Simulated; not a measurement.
# O on the Ir(111) surface

O atoms on one face of an Ir(111) slab of four planes, one for every nine atoms of the outermost plane. The atoms were relaxed with PBE. Deeper planes are drawn paler.

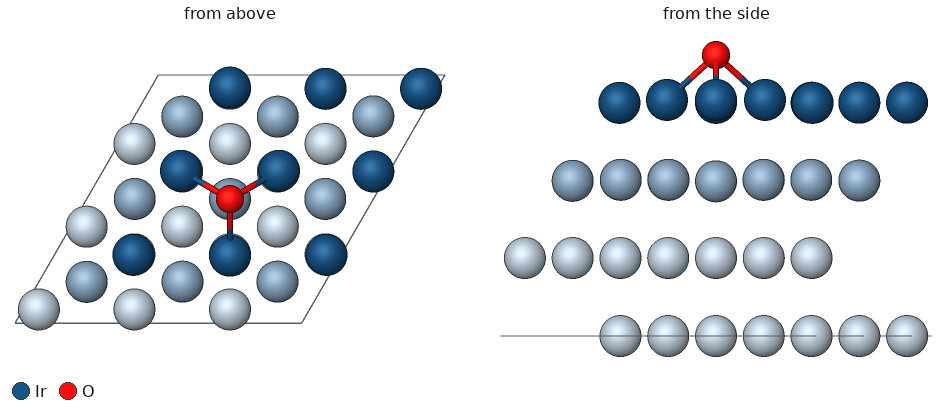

Each O sits in a hollow between three atoms, 1.33 Å above the outermost plane of Ir, with O–Ir distances of 2.05 Å. An atom of the second plane lies straight below, which makes it the hcp hollow. Whether another site would be lower in energy isn't told by this run.

Cost of the run (relaxation of atoms, PBE, Ir36O, 37 atoms, k-mesh 5×5×1, cutoff 420 eV): 13 min of wall time on 4 threads of Arm Neoverse V1, shared host.
